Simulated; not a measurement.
**H-terminated Si(111) with 2 oxygen atoms in back bonds of a 2×2 cell: bands and core levels**

What would XPS and angle-resolved spectra of H-terminated Si(111) with 2 oxygen atoms in back bonds of a 2×2 cell look like?

Method: DFT, PBE, plane-wave PAW, scalar-relativistic; PAW set soft_1.

## Step 1: The structure

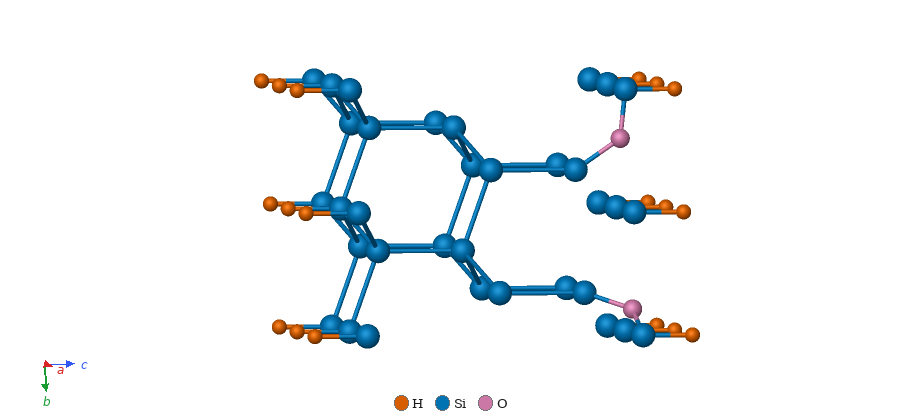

Start, viewed from the side, with the c axis across the page; hydrogen orange, silicon blue, oxygen pink. Some periodic images of atoms are drawn too.

The cell holds 34 atoms: 8 H, 24 Si and 2 O. Its edges and angles: a = 7.679 Å, b = 7.679 Å, c = 24.484 Å, α = 90.0°, β = 90.0°, γ = 60.0°. It derives from Si. How the cell was made: terminated face; group: H; share of top atoms: 1; rest: H; oxygen in back bonds: 2; lower face: H. Regions: ad, 6 atoms (4 H and 2 O); L1, 4 atoms (4 Si); L2, 4 atoms (4 Si); L3, 4 atoms (4 Si); mid, 4 atoms (4 Si); rest, 12 atoms (8 Si and 4 H). Vacuum lies along c.

## Step 2: Relaxing the atoms

Levels and vacuum steps follow bond lengths, so the atoms are relaxed first. 12 atoms are held to stand for the bulk. A dipole correction cancels the field between unlike faces.

input.yaml

```yaml
crystal:
  lattice:
    - [7.6791796437, 0.0, 0.0]
    - [3.8395898218, 6.6503646517, 0.0]
    - [0.0, 0.0, 24.4837769138]
  atoms:
    - { symbol: H, position: [0.0, 0.0, 0.714096398] }
    - { symbol: H, position: [0.5, 0.0, 0.714096398] }
    - { symbol: H, position: [0.0, 0.5, 0.714096398] }
    - { symbol: H, position: [0.5, 0.5, 0.714096398] }
    - { symbol: Si, position: [0.0, 0.0, 0.658140979] }
    - { symbol: Si, position: [0.5, 0.0, 0.658140979] }
    - { symbol: Si, position: [0.0, 0.5, 0.658140979] }
    - { symbol: Si, position: [0.5, 0.5, 0.658140979] }
    - { symbol: O, position: [0.897870705, 0.20425859, 0.652346265] }
    - { symbol: O, position: [0.897870705, 0.897870705, 0.652346265] }
    - { symbol: Si, position: [0.833333333, 0.333333333, 0.601623842] }
    - { symbol: Si, position: [0.333333333, 0.333333333, 0.601623842] }
    - { symbol: Si, position: [0.833333333, 0.833333333, 0.601623842] }
    - { symbol: Si, position: [0.333333333, 0.833333333, 0.601623842] }
    - { symbol: Si, position: [0.833333333, 0.333333333, 0.505590498] }
    - { symbol: Si, position: [0.333333333, 0.333333333, 0.505590498] }
    - { symbol: Si, position: [0.833333333, 0.833333333, 0.505590498] }
    - { symbol: Si, position: [0.333333333, 0.833333333, 0.505590498] }
    - { symbol: Si, position: [0.166666667, 0.166666667, 0.473579383] }
    - { symbol: Si, position: [0.666666667, 0.166666667, 0.473579383] }
    - { symbol: Si, position: [0.166666667, 0.666666667, 0.473579383] }
    - { symbol: Si, position: [0.666666667, 0.666666667, 0.473579383] }
    - { symbol: Si, position: [0.166666667, 0.166666667, 0.377546039] }
    - { symbol: Si, position: [0.666666667, 0.166666667, 0.377546039] }
    - { symbol: Si, position: [0.166666667, 0.666666667, 0.377546039] }
    - { symbol: Si, position: [0.666666667, 0.666666667, 0.377546039] }
    - { symbol: Si, position: [0.0, 0.0, 0.345534924] }
    - { symbol: Si, position: [0.5, 0.0, 0.345534924] }
    - { symbol: Si, position: [0.0, 0.5, 0.345534924] }
    - { symbol: Si, position: [0.5, 0.5, 0.345534924] }
    - { symbol: H, position: [0.0, 0.0, 0.285903602] }
    - { symbol: H, position: [0.5, 0.0, 0.285903602] }
    - { symbol: H, position: [0.0, 0.5, 0.285903602] }
    - { symbol: H, position: [0.5, 0.5, 0.285903602] }
kpoints:
  mp_grid: { grid: [3, 3, 1] }
scf:
  occupations: { method: fermi_dirac, width: 0.02 }
  n_extra_bands: 24
hamiltonian:
  xc: pbe
  pseudopotentials: { kind: paw, paw: { folder: soft_1 } }
output:
  forces: true
  write_potential: true
  volumetric_format: []
efield:
  axis: 3
  dipole_correction: true
relax:
  f_tol: 0.03
  max_steps: 70
  constraints: [{ sites: [22, 23, 24, 25, 26, 27, 28, 29, 30, 31, 32, 33] }]
```

The run is started by

```console
$ dft run input.yaml --threads 4 --pin off --max-ram 11264MiB --backend cpu --events-out ev --progress --plain --runs-dir out
```

Numbers of over 12 decimals in the logs are rounded to 6 here.

The program printed:

```text
scf.n_extra_bands = 24 over 58 filled bands (N_el = 116.0): the run solves 82 bands
Engine: dft, aarch64-unknown-linux-gnu
Pseudopotentials: kind: paw
Pseudopotential: H, paw, valence charge 1, recommended cutoff 420 eV (normal), soft_1/H.paw
Pseudopotential: Si, paw, valence charge 4, recommended cutoff 420 eV (normal), soft_1/Si.paw
Pseudopotential: O, paw, valence charge 6, recommended cutoff 420 eV (normal), soft_1/O.paw
Functional definition: PBE
  parameter kappa = 0.804
  parameter beta = 0.066725
  exchange = pbe_x(kappa = kappa, mu = beta*pi^2/3)
  correlation = pbe_c(beta = beta)
Crystal: 34 atoms, lattice volume = 1250.370 Å³
Basis set: ecut = 420 eV, 24399 PW (Γ), exchange–correlation on 108×108×360 points (8 copies of the dense FFT grid, shifted against one another)
Bands: 82, of which v1, the nominal top of the filled ones, is band 58 counted from 1 (57 counted from 0)
Symmetry: 2 space group operations
Space group: Cm (ITA 8), of the structure as read, at distance tolerance 1.1e-4 Å
k-points: 4 of 9 (time reversal used)
Non-local potential: H, projectors of the file, l = 0: 2, l = 1: 1
Non-local potential: Si, projectors of the file, l = 0: 2, l = 1: 2, l = 2: 1
Non-local potential: O, projectors of the file, l = 0: 2, l = 1: 2, l = 2: 1
PAW form: soft (Blöchl's): semilocal exchange-correlation on the pseudo side does not see the compensation charge
PAW one-centre angular grid: H, 110 points (default); XC on 64 Gauss nodes
PAW one-centre angular grid: Si, 110 points (default); XC on 64 Gauss nodes
PAW one-centre angular grid: O, 110 points (default); XC on 64 Gauss nodes
Initial density: superposition of atomic densities (neutral atoms: chi_scale 0, normalization atom)
Initial wavefunctions: pseudopotential atomic-orbital guess
Functional: x = pbe(κ = 0.804, μ = 0.219515), c = pbe(β = 0.066725)
SCF iter   1: F=—  HF=-16519.541755 eV  |F-HF|=—  |Δ(HF+E_count)|=         —  Δρ=5.73e-2  dr2=3.66e1  ethr=3.10e-3  p=0.000 e·Å  D=3.74e-8 V/Å  ΔV_dip=-0.00 eV  dr2_dipole=1.83e-1  V_vac-E_F(+/−)=5.74/5.74 eV  ⟨swp⟩=8.0  Hψ=2005  notcnv=0  defer=14
efield: sawtooth ramp at fractional position 0.9500 (placed from the atoms, in the widest stretch of the axis that holds none; the zero of the levels goes with the place), width 0.1000; the density the first Hamiltonian is built on has a dipole p = 0.000 e·Å; the dipole correction subtracts the counter field D = 3.74e-8 V/Å, which shifts the + side's vacuum level by -0.00 eV against the − side's; the planar-averaged density in the ramp window peaks in size at 2.5e-6 e/Å³
preconditioner: auto → Resta (q_TF=auto, 1.836 Å⁻¹)  ε∞=2.7  [insulator: Δε(μ)=0.489 eV  Ē_g=8.385 eV  σ=0.020 eV  W_gap=1.00  n_scr=134 (ndim 8)  ℏωp=11.0 eV  f_vac=0.471  D(μ)=0.00/eV (n_scr^D=0)  ε∞_Penn≈2.7  vacuum switching on, ρ_ref=5.1e-3 e/Å³]
SCF iter   2: F=—  HF=-16510.371607 eV  |F-HF|=—  |Δ(HF+E_count)|=    9.17e0  Δρ=2.38e-2  dr2=1.88e1  ethr=3.10e-3  p=-0.285 e·Å  D=-4.12e-2 V/Å  ΔV_dip=1.01 eV  dr2_dipole=5.30e0  V_vac-E_F(+/−)=5.67/4.66 eV  ⟨swp⟩=4.2  Hψ=1010  notcnv=0  defer=63
preconditioner: auto → LDOS  [insulator: Δε(μ)=0.057 eV  Ē_g=7.908 eV  σ=0.020 eV  W_gap=0.57  n_scr=134 (ndim 8)  ℏωp=11.1 eV  f_vac=0.479  D(μ)=12.74/eV (n_scr^D=52)  ε∞_Penn≈3.0  β→1.0]
SCF iter   3: F=—  HF=-16508.286167 eV  |F-HF|=—  |Δ(HF+E_count)|=    2.09e0  Δρ=5.74e-3  dr2=1.30e0  ethr=3.10e-3  p=0.094 e·Å  D=1.36e-2 V/Å  ΔV_dip=-0.33 eV  dr2_dipole=1.54e-1  V_vac-E_F(+/−)=3.48/3.82 eV  ⟨swp⟩=4.0  Hψ=680  notcnv=0  defer=60
SCF iter   4: F=—  HF=-16508.273997 eV  |F-HF|=—  |Δ(HF+E_count)|=   1.22e-2  Δρ=4.23e-3  dr2=4.83e-1  ethr=1.12e-3  p=-0.020 e·Å  D=-2.88e-3 V/Å  ΔV_dip=0.07 eV  dr2_dipole=2.26e-3  V_vac-E_F(+/−)=3.79/3.72 eV  ⟨swp⟩=3.5  Hψ=547  notcnv=0  defer=64
SCF iter   5: F=—  HF=-16508.195051 eV  |F-HF|=—  |Δ(HF+E_count)|=   7.89e-2  Δρ=1.33e-3  dr2=3.44e-2  ethr=4.16e-4  p=0.004 e·Å  D=6.08e-4 V/Å  ΔV_dip=-0.01 eV  dr2_dipole=4.66e-3  V_vac-E_F(+/−)=3.56/3.57 eV  ⟨swp⟩=3.0  Hψ=490  notcnv=0  defer=64
SCF iter   6: F=—  HF=-16508.193911 eV  |F-HF|=—  |Δ(HF+E_count)|=   1.14e-3  Δρ=3.86e-4  dr2=6.64e-3  ethr=2.97e-5  p=0.004 e·Å  D=5.62e-4 V/Å  ΔV_dip=-0.01 eV  dr2_dipole=1.95e-3  V_vac-E_F(+/−)=3.56/3.57 eV  ⟨swp⟩=2.5  Hψ=619  notcnv=0  defer=64
SCF iter   7: F=—  HF=-16508.193861 eV  |F-HF|=—  |Δ(HF+E_count)|=   4.94e-5  Δρ=1.16e-4  dr2=7.63e-4  ethr=5.72e-6  p=-0.003 e·Å  D=-4.01e-4 V/Å  ΔV_dip=0.01 eV  dr2_dipole=2.16e-4  V_vac-E_F(+/−)=3.56/3.55 eV  ⟨swp⟩=2.2  Hψ=419  notcnv=0  defer=64
SCF iter   8: F=—  HF=-16508.193897 eV  |F-HF|=—  |Δ(HF+E_count)|=   3.63e-5  Δρ=3.46e-5  dr2=4.55e-5  ethr=6.58e-7  p=-0.004 e·Å  D=-6.20e-4 V/Å  ΔV_dip=0.02 eV  dr2_dipole=1.04e-5  V_vac-E_F(+/−)=3.56/3.55 eV  ⟨swp⟩=2.8  Hψ=475  notcnv=0  defer=64
SCF iter   9: F=-16508.193900 eV  HF=-16508.193901 eV  |F-HF|=1.67e-6  |Δ(HF+E_count)|=   3.85e-6  Δρ=8.83e-6  dr2=3.68e-6  ethr=1.94e-8  p=-0.005 e·Å  D=-7.08e-4 V/Å  ΔV_dip=0.02 eV  dr2_dipole=3.51e-7  V_vac-E_F(+/−)=3.56/3.55 eV  ⟨swp⟩=14.0  Hψ=3244  notcnv=0
SCF 1 converged in 9 iterations: F = -16508.193900 eV  dr2 = 3.68e-6
  greatest PAW one-centre occupation: 0.902 electrons in one spin orbital (limit 2), on the O atom at site 9 (counted from 0), in its partial waves of l = 0
relax step   1: F+E_penalty+E_count = -16508.19389968 eV  Δ(F+E_penalty+E_count) = +0.000e0 eV  max|allowed force component| = 1.664e1 eV/Å  Δτ_max = 0.0000 Å  (9 SCF iters, dr2 threshold 2.25e-5 eV, accepted)
Initial density: handed on by an earlier stage of this run
Initial wavefunctions: those handed on with the density
iter 1 solved again at ethr=8.18e-4 eV; its pass at ethr=3.10e-3 eV (dr2=9.49e-1 eV) is discarded
SCF iter   1: F=—  HF=-16516.394864 eV  |F-HF|=—  |Δ(HF+E_count)|=         —  Δρ=1.06e-2  dr2=1.02e0  ethr=8.18e-4  p=-0.005 e·Å  D=-7.08e-4 V/Å  ΔV_dip=0.02 eV  dr2_dipole=1.66e-2  V_vac-E_F(+/−)=3.78/3.76 eV  ⟨swp⟩=1.0  Hψ=1556  notcnv=0  defer=48
efield: sawtooth ramp at fractional position 0.9500 (handed on by an earlier solve), width 0.1000; the density the first Hamiltonian is built on has a dipole p = -0.005 e·Å; the dipole correction subtracts the counter field D = -7.08e-4 V/Å, which shifts the + side's vacuum level by +0.02 eV against the − side's; the planar-averaged density in the ramp window peaks in size at 2.5e-6 e/Å³
[...]
SCF iter   5: F=—  HF=-16520.777265 eV  |F-HF|=—  |Δ(HF+E_count)|=   3.85e-4  Δρ=6.96e-6  dr2=9.43e-7  ethr=1.06e-8  p=-0.114 e·Å  D=-1.65e-2 V/Å  ΔV_dip=0.40 eV  dr2_dipole=4.19e-9  V_vac-E_F(+/−)=4.54/4.13 eV  ⟨swp⟩=2.0  Hψ=480  notcnv=0  defer=69
SCF iter   6: F=—  HF=-16520.777265 eV  |F-HF|=—  |Δ(HF+E_count)|=   1.20e-7  Δρ=2.16e-6  dr2=1.08e-7  ethr=8.13e-10  p=-0.114 e·Å  D=-1.65e-2 V/Å  ΔV_dip=0.40 eV  dr2_dipole=5.67e-9  V_vac-E_F(+/−)=4.54/4.13 eV  ⟨swp⟩=2.0  Hψ=439  notcnv=0  defer=69
SCF iter   7: F=-16520.777265 eV  HF=-16520.777265 eV  |F-HF|=4.68e-9  |Δ(HF+E_count)|=   2.86e-8  Δρ=1.00e-6  dr2=1.44e-8  ethr=8.62e-11  p=-0.114 e·Å  D=-1.65e-2 V/Å  ΔV_dip=0.40 eV  dr2_dipole=1.87e-11  V_vac-E_F(+/−)=4.54/4.13 eV  ⟨swp⟩=10.2  Hψ=2312  notcnv=0
SCF 10 converged in 7 iterations: F = -16520.777265 eV  dr2 = 1.44e-8
relax step  10: F+E_penalty+E_count = -16520.77726474 eV  Δ(F+E_penalty+E_count) = -8.879e-4 eV  max|allowed force component| = 2.040e-2 eV/Å  Δτ_max = 0.0156 Å  (7 SCF iters, accepted)
NSCF: frozen V_eff on 4 k-points
the band table was solved once a step of the walk had ended and its energy, with any forces and stress, was formed, with the checks that follow a solve (2397 applications of the Hamiltonian). They found nothing against the state; the energy, forces and stress were not computed again (output.eigenvalues in the input reference)
WARN: The output density's exchange-correlation potential varies sharply where the density is thin. Do not read a vacuum level from v_tot or v_xc, or from such a field of the output density. On a cell that repeats whose density bears no net charge and no dipole along the vacuum's axis use v_es (v_loc + v_h of the components); under efield.dipole_correction with no amplitude use v_es + v_field, which holds any externa [...]
SCF converged after 7 iterations
Free energy (F): -16520.777265 eV
Harris-Foulkes:  -16520.777265 eV  (|F-HF|=4.68e-9)
Internal energy: -16520.777265 eV  (E = F + TS)
E sigma→0 (E₀):  -16520.777265 eV
Fermi energy:    0.109380 eV
Dipole field:    D = -0.016456 V/Å  (p = -0.113709 e·Å, saw-weighted, corrected)
Work function:   Φ+ = 4.5352 eV   Φ− = 4.1323 eV
Levels:          The Fermi level and band energies are counted from a zero that moves with the ramp; work functions are not
--- Per-component energies (eV) ---
  E_band       = -684.876078
  E_kinetic    = 1434.348178
  E_local      = -33436.700197  (includes V_loc(G=0)·N_el)
  E_nonlocal   = 659.079198
  E_hartree    = 16106.387241
  E_xc         = -1569.765514
  E_vxc        = -1420.516094  (∫ρ·V_xc dr)
  E_paw        = -12611.003081  (= ΣΔE_a)
  E_vpaw       = -134.262943  (= ΣTr[D̂ρ^β])
  E_aug_tail   = -0.005384  (compensation charges beyond the density's cutoff)
  E_efield     = 0.000936  (sawtooth field / dipole correction)
  E_vefield    = 0.413817  (∫n·V_field dr)
  E_ewald      = 12896.881359
  E_smearing   = -0.000000  (= −TS)
  E_closure    = 0.000000  (closes the sum)
  Σ components = -16520.777265   (vs F -16520.777265, Δ=0.00e0)
--- Forces (eV/Å), atoms counted from 1 ---
  atom   1  H      0.00885431    -0.00511204     0.01021416
  atom   2  H      0.00111007    -0.00269513     0.00250127
  atom   3  H     -0.00550967     0.00318101     0.00236224
  atom   4  H      0.00288908     0.00038621     0.00250127
  atom   5  Si    -0.02040154     0.01177884    -0.01972971
  atom   6  Si     0.00226746     0.01049907    -0.00352370
  atom   7  Si     0.00490675    -0.00283291     0.00163801
  atom   8  Si    -0.00795873    -0.00721322    -0.00352370
  atom   9  O      0.00680835    -0.00498811    -0.00970382
  atom  10  O      0.00772401    -0.00340215    -0.00970382
  atom  11  Si    -0.00335254    -0.00851434     0.00696098
  atom  12  Si    -0.00505129     0.00291636    -0.00567009
  atom  13  Si     0.00569736     0.00716056     0.00696098
  atom  14  Si    -0.00012025     0.00006943     0.01770922
  atom  15  Si    -0.00142464     0.00065163     0.00914796
  atom  16  Si     0.00144484    -0.00083418    -0.00012046
  atom  17  Si    -0.00127665     0.00090796     0.00914796
  atom  18  Si     0.00000080    -0.00000046    -0.00238721
  atom  19  Si     0.00037963     0.00488901    -0.00418775
  atom  20  Si     0.00492098    -0.00284113    -0.00406715
  atom  21  Si    -0.00404419    -0.00277327    -0.00418775
  atom  22  Si     0.00354619    -0.00204739    -0.00656906
  atom  23  Si    -0.06786357     0.03234763    -0.17201763
  atom  24  Si     0.02653099    -0.01531767    -0.25055378
  atom  25  Si    -0.06194565     0.04259776    -0.17201763
  atom  26  Si     0.10835653    -0.06255967     0.28163543
  atom  27  Si    -0.00131143     0.00075715     0.80841195
  atom  28  Si     0.02422137     0.05105328     0.89298513
  atom  29  Si     0.01302519    -0.00752009     0.81284485
  atom  30  Si    -0.03210275    -0.04650296     0.89298513
  atom  31  H      0.00023526    -0.00013583    -0.77539437
  atom  32  H     -0.01885044    -0.02798277    -0.76915638
  atom  33  H     -0.00651328     0.00376044    -0.77628417
  atom  34  H      0.01480857     0.03031634    -0.76915638
  max |Σ_I F_I| component: 5.20e-5 eV/Å
--- Band table (eV) ---
  k-point 0: bands = [... 54 lower, -1.0493, -0.6954, -0.5457, -0.4421, 0.6608, 0.8008, 0.8455, 0.9990, ... 20 higher]
  k-point 1: bands = [... 54 lower, -1.5909, -1.3415, -1.0891, -0.8143, 0.8746, 1.2344, 1.5007, 1.6464, ... 20 higher]
  k-point 2: bands = [... 54 lower, -1.4411, -1.2733, -1.0644, -0.7878, 0.8584, 1.1478, 1.5573, 1.7066, ... 20 higher]
  k-point 3: bands = [... 54 lower, -1.7244, -1.6682, -1.2797, -1.1950, 1.4251, 1.6528, 2.0260, 2.1627, ... 20 higher]
--- Relaxed structure (10 steps of the walk, 10 accepted, 0 SCFs on fresh bases) ---
  F+E_penalty+E_count = -16520.77726474 eV   max|allowed force component| = 2.040e-2 eV/Å
  atoms:
    - { symbol: H, position: [0.175698, -0.087849, 0.720661] }
    - { symbol: H, position: [0.478915, 0.006421, 0.694359] }
    - { symbol: H, position: [0.00227865, 0.498861, 0.691215] }
    - { symbol: H, position: [0.478915, 0.514664, 0.694359] }
    - { symbol: Si, position: [0.079620, -0.039810, 0.665740] }
    - { symbol: Si, position: [0.486914, 0.00440491, 0.633035] }
    - { symbol: Si, position: [0.000667097, 0.499666, 0.629981] }
    - { symbol: Si, position: [0.486914, 0.508681, 0.633035] }
    - { symbol: O, position: [0.926314, 0.200064, 0.659919] }
    - { symbol: O, position: [0.926314, 0.873622, 0.659919] }
    - { symbol: Si, position: [0.819326, 0.354044, 0.606510] }
    - { symbol: Si, position: [0.331123, 0.334439, 0.599929] }
    - { symbol: Si, position: [0.819326, 0.826630, 0.606510] }
    - { symbol: Si, position: [0.328666, 0.835667, 0.599758] }
    - { symbol: Si, position: [0.834399, 0.324471, 0.508851] }
    - { symbol: Si, position: [0.331826, 0.334087, 0.504607] }
    - { symbol: Si, position: [0.834399, 0.841131, 0.508851] }
    - { symbol: Si, position: [0.331390, 0.834305, 0.504430] }
    - { symbol: Si, position: [0.163924, 0.167806, 0.473482] }
    - { symbol: Si, position: [0.664668, 0.167666, 0.472963] }
    - { symbol: Si, position: [0.163924, 0.668270, 0.473482] }
    - { symbol: Si, position: [0.671496, 0.664252, 0.476318] }
    - { symbol: Si, position: [0.166667, 0.166667, 0.377546039] }
    - { symbol: Si, position: [0.666666667, 0.1666666665, 0.377546039] }
    - { symbol: Si, position: [0.166667, 0.6666666665, 0.377546039] }
    - { symbol: Si, position: [0.666667, 0.666667, 0.377546039] }
    - { symbol: Si, position: [0.0, 0.0, 0.345535] }
    - { symbol: Si, position: [0.500000, 0.0, 0.345535] }
    - { symbol: Si, position: [2.7755575615628914e-17, 0.5, 0.345535] }
    - { symbol: Si, position: [0.5, 0.5, 0.345535] }
    - { symbol: H, position: [0.0, 0.0, 0.285903602] }
    - { symbol: H, position: [0.500000, 0.0, 0.285903602] }
    - { symbol: H, position: [2.7755575615628914e-17, 0.5, 0.285903602] }
    - { symbol: H, position: [0.5, 0.5, 0.285903602] }
```

The job ended after 2.2 min (4 threads of Arm Neoverse V1, shared host; peak memory 2.2 GiB).

(Continued in part 2 of 4.)

[Logs are printed without paths, hosts, clocks, repeated set-up lines and the standing remarks that a program may print on its own settings, such as how far it seeks lower states.]

[Hosts, paths, dates, database ids (printed as entryN), source tags and the programs' standing remarks are cut or masked in the printed files.]

[Maps of the electrostatic potential energy from the program leave out the sawtooth potential of an applied field or a dipole correction, so their vacuum need not be flat; work functions include it.]
